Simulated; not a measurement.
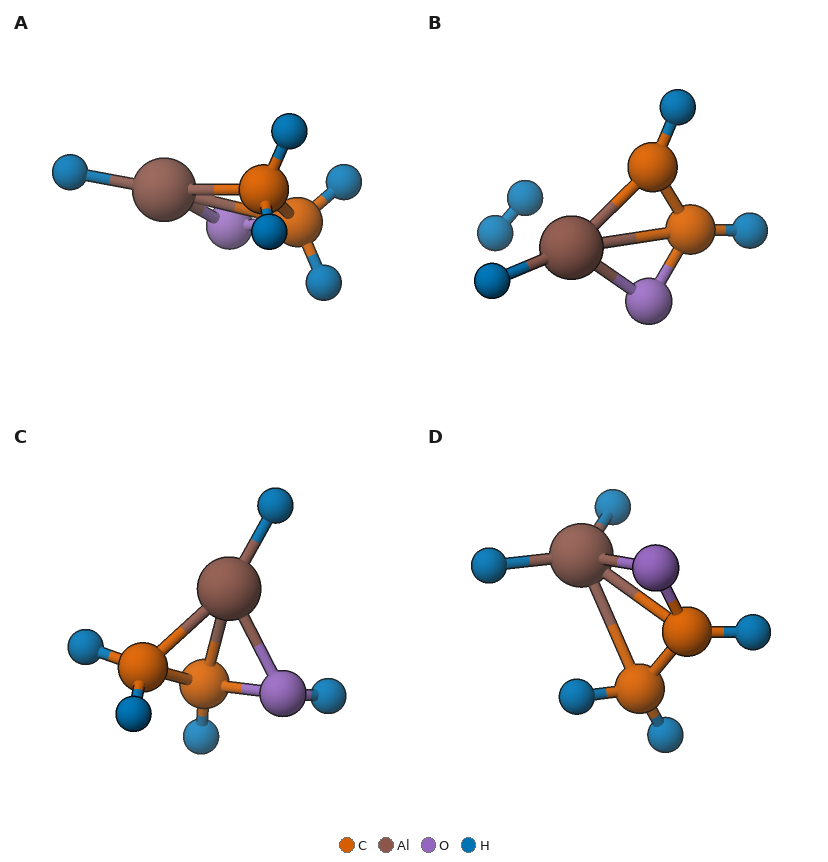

4 stationary structures of one formula. Geometries: PBE0-D4/def2-TZVP. Electronic energies: ωB97M-V/def2-TZVPP, without zero-point energy. No frequency run is at hand to confirm each as a minimum. Each is one conformer, not always the lowest.

### Which is lowest in energy, and by how much?

A is lowest; D lies 7.3 kcal/mol above it, B lies 34.2 kcal/mol above it, C lies 56.5 kcal/mol above it.

Timing: 4 timed runs behind this (wB97M-V/def2-TZVPP; inputs of 9 atoms) needed 9.5 to 10 s of wall time each, on 2 threads of Arm Neoverse V2. The hosts were shared with other jobs. The program was a development build.
